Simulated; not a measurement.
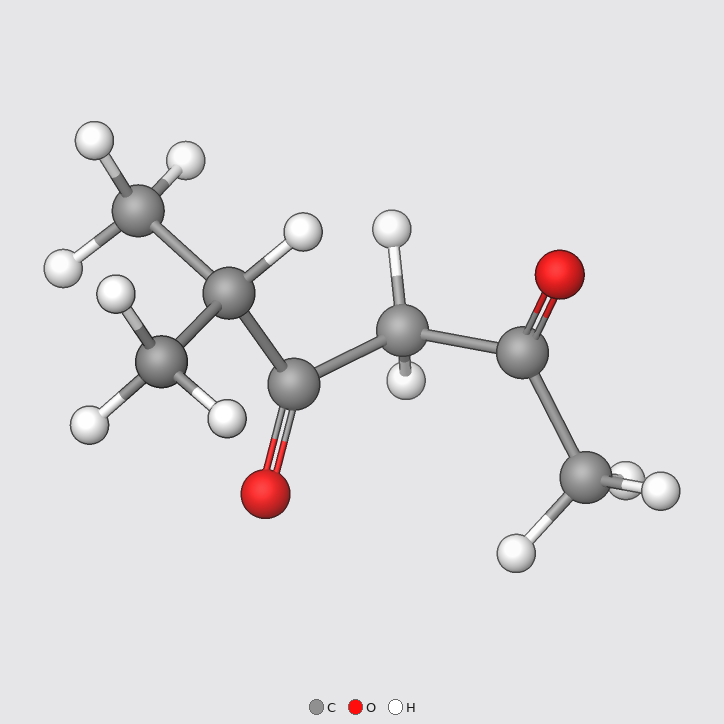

The structure as it stands in the input.

The calculation was set up as follows.

```yaml
crystal:
  periodic: [false, false, false]
  atoms:
    - {symbol: C, position_ang: [-1.471168, 2.052601, -1.877761]}
    - {symbol: C, position_ang: [-0.821244, 0.703927, -1.821324]}
    - {symbol: O, position_ang: [-1.341285, -0.300175, -2.237288]}
    - {symbol: C, position_ang: [0.543599, 0.651357, -1.148214]}
    - {symbol: C, position_ang: [0.291775, 0.447684, 0.339629]}
    - {symbol: O, position_ang: [0.104162, 1.392483, 1.064124]}
    - {symbol: C, position_ang: [0.253875, -0.986069, 0.817364]}
    - {symbol: C, position_ang: [-0.514521, -1.122442, 2.117722]}
    - {symbol: C, position_ang: [1.690976, -1.495371, 0.954209]}
    - {symbol: H, position_ang: [-2.501124, 1.964234, -2.217837]}
    - {symbol: H, position_ang: [-1.424165, 2.527139, -0.893565]}
    - {symbol: H, position_ang: [-0.910496, 2.694535, -2.564175]}
    - {symbol: H, position_ang: [1.098741, -0.183862, -1.573501]}
    - {symbol: H, position_ang: [1.079520, 1.591438, -1.280445]}
    - {symbol: H, position_ang: [-0.237774, -1.564087, 0.024873]}
    - {symbol: H, position_ang: [-0.049772, -0.525922, 2.904653]}
    - {symbol: H, position_ang: [-1.544575, -0.778888, 2.007905]}
    - {symbol: H, position_ang: [-0.532853, -2.166221, 2.438409]}
    - {symbol: H, position_ang: [1.685745, -2.548656, 1.241099]}
    - {symbol: H, position_ang: [2.253946, -1.407067, 0.022501]}
    - {symbol: H, position_ang: [2.222239, -0.935939, 1.728224]}
basis:
  gaussian: {orbitals: def2-SVP}
hamiltonian: {xc: {name: revPBE}, dispersion: d3bjatm}
md: {timestep: 0.5 fs, n_steps: 30, ensemble: nve, temperature: 500, initial_velocities: maxwell_boltzmann, seed: 494}
```

Command:

```sh
dft run in.yaml --threads 5 --pin off --events-out ev --progress --plain --max-ram 66560MiB --backend cuda --devices 0, --max-vram 37GiB
```

Result (its end):

```
mean field -11536.52899319 eV, -423.9596207597 hartree, gradient 3.2e-5 eV, S^2 0.000000; 1 other end points of the search recorded, 0 dependent functions left out
the calculation of the forces begins
reference -11536.52904580 eV, -423.9596226930 hartree; 35, 35 occupied and 151, 151 virtual orbitals, 2088 factors
md step    30: t =    15.00 fs  T =   248.6 K  F+E_penalty+E_count = -11537.80843046 eV  E_kin = 0.610649 eV  conserved = -11537.19778171 eV  (34 SCF iters)
Total energy: -11537.80848307 eV, -424.0066411453 hartree
Atom 0 at    -1.513294     2.096522    -1.880149 Å, force    -0.838200    -1.172370    -1.438094 eV/Å
Atom 1 at    -0.831605     0.691412    -1.833638 Å, force    -0.427001    -0.373315    -0.438155 eV/Å
Atom 2 at    -1.328791    -0.386326    -2.194432 Å, force     0.288712     1.476423     0.318700 eV/Å
Atom 3 at     0.559332     0.712470    -1.178638 Å, force     0.352740     0.573091     0.359649 eV/Å
Atom 4 at     0.279023     0.522271     0.348846 Å, force     1.024715    -2.173841    -0.880587 eV/Å
Atom 5 at     0.139016     1.453576     1.098907 Å, force    -0.335573     0.820108     0.645635 eV/Å
Atom 6 at     0.250352    -0.995957     0.778590 Å, force     0.007568    -0.539828    -0.463966 eV/Å
Atom 7 at    -0.574176    -1.138088     2.101558 Å, force    -0.106978     0.826065     0.064415 eV/Å
Atom 8 at     1.758286    -1.585597     0.959813 Å, force    -2.324506    -2.085983    -0.107321 eV/Å
Atom 9 at    -2.605376     2.016209    -2.262511 Å, force     1.225871     0.025331     1.038756 eV/Å
Atom 10 at    -1.336822     2.589047    -0.906232 Å, force    -0.332110     0.180870    -0.007449 eV/Å
Atom 11 at    -1.021447     2.690906    -2.690961 Å, force     0.213659    -0.065551     0.371796 eV/Å
Atom 12 at     1.189616    -0.123318    -1.579931 Å, force    -0.341583     0.384719     0.195361 eV/Å
Atom 13 at     1.082382     1.714254    -1.250976 Å, force    -0.402500    -0.691036    -0.221778 eV/Å
Atom 14 at    -0.283510    -1.563457    -0.094399 Å, force     0.759276     0.723825     1.167772 eV/Å
Atom 15 at    -0.064700    -0.522662     2.962655 Å, force    -1.059239    -0.614208    -1.365974 eV/Å
Atom 16 at    -1.671969    -0.795393     1.858173 Å, force     1.667595    -0.428120     0.827359 eV/Å
Atom 17 at    -0.571105    -2.194829     2.460852 Å, force    -0.183828     0.175933    -0.236823 eV/Å
Atom 18 at     1.662193    -2.746504     1.280369 Å, force     0.146595     2.295794    -0.562291 eV/Å
Atom 19 at     2.392343    -1.578680     0.043925 Å, force    -0.161823     0.338118     0.242431 eV/Å
Atom 20 at     2.156963    -1.032974     1.800609 Å, force     0.826609     0.323975     0.490560 eV/Å
Dipole moment:     0.289299     0.052063    -0.083891 e Å
```

The calculation finished and met its thresholds.

The calculation behind this (21 atoms in its input) took 79 s of wall time on one NVIDIA H100 GPU, with 5 threads of AMD EPYC 7R13. The host and GPU were shared, and the program was a development build.
